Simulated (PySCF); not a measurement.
Consider C7H8BFO (SMILES FBc1occc1C1CC1).

Input file:

```
{"job": {"kind": "nmr", "xc": "PBE0", "basis": "pcSseg-1"}, "charge": 0, "multiplicity": 1}
F     -1.201607     2.716973    -0.909924
B     -2.040006     1.689723    -0.922703
C     -1.551077     0.310881    -0.489503
O     -2.433075    -0.736518    -0.503020
C     -1.786871    -1.822385    -0.092333
C     -0.484619    -1.543774     0.201381
C     -0.315768    -0.162418    -0.050812
C      0.910438     0.618232     0.115285
C      1.862925     0.279569     1.235466
C      2.245843    -0.022300    -0.172910
H     -3.137143     1.903137    -1.277080
H     -2.341672    -2.739969    -0.044199
H      0.252624    -2.237610     0.549905
H      0.804121     1.663568    -0.136860
H      1.602984    -0.541775     1.885718
H      2.353063     1.097045     1.741446
H      2.249691    -1.052224    -0.495632
H      3.001389     0.586165    -0.645881
```

Launched as:

```sh
OMP_NUM_THREADS=1 python probes_run.py task.json out
```

Geometry: GFN2-xTB.

Theory: PBE0/pcSseg-1, SCF density, gas phase, non-relativistic (PySCF).

> What can the converged electron density and electron localisation function tell about the bonding?

B–F (1.33 Å): the density is about 2.2 e/Å³ at the midpoint; the ELF peaks at about 0.85 between the atoms, as expected for a polar covalent bond.
C–O (1.33 Å): the density is about 2.5 e/Å³ at the midpoint; the ELF peaks at about 0.90 between the atoms (a polar covalent bond).
C–C (1.36 Å): ρ is about 2.2 e/Å³ halfway; the ELF peaks at about 0.95 between the atoms, as expected for localised, covalent bonding.
C–B (1.53 Å): ρ at the midpoint is about 1.5 e/Å³; the ELF peaks at about 1 between the atoms; localised, covalent bonding.

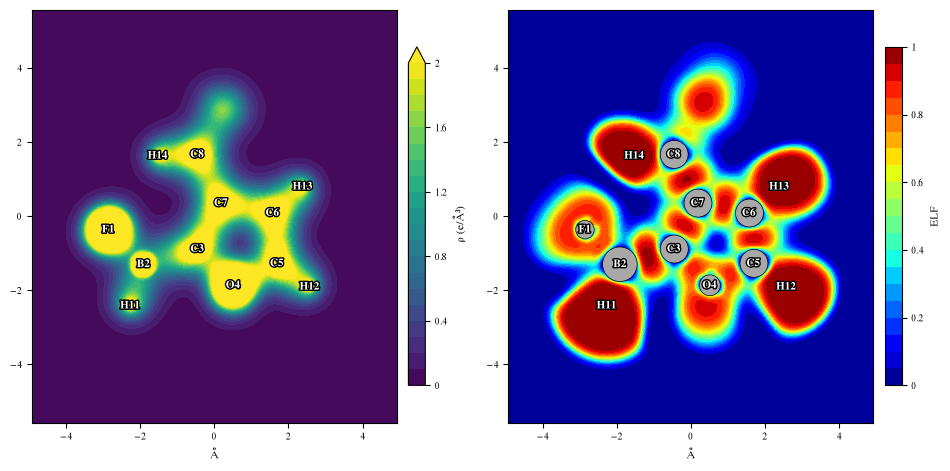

Computed electron density and electron localisation function on the plane of atoms C5, C6 and H13, in this order. Grey discs cover the atomic cores in the ELF map. 

Timing: the PBE0/pcSseg-1 NMR shielding run behind this (18 atoms in its input) took 87 s of wall time on one thread of Arm Neoverse N1, with a peak memory of 0.94 GiB. The host was shared, so the time is rough.
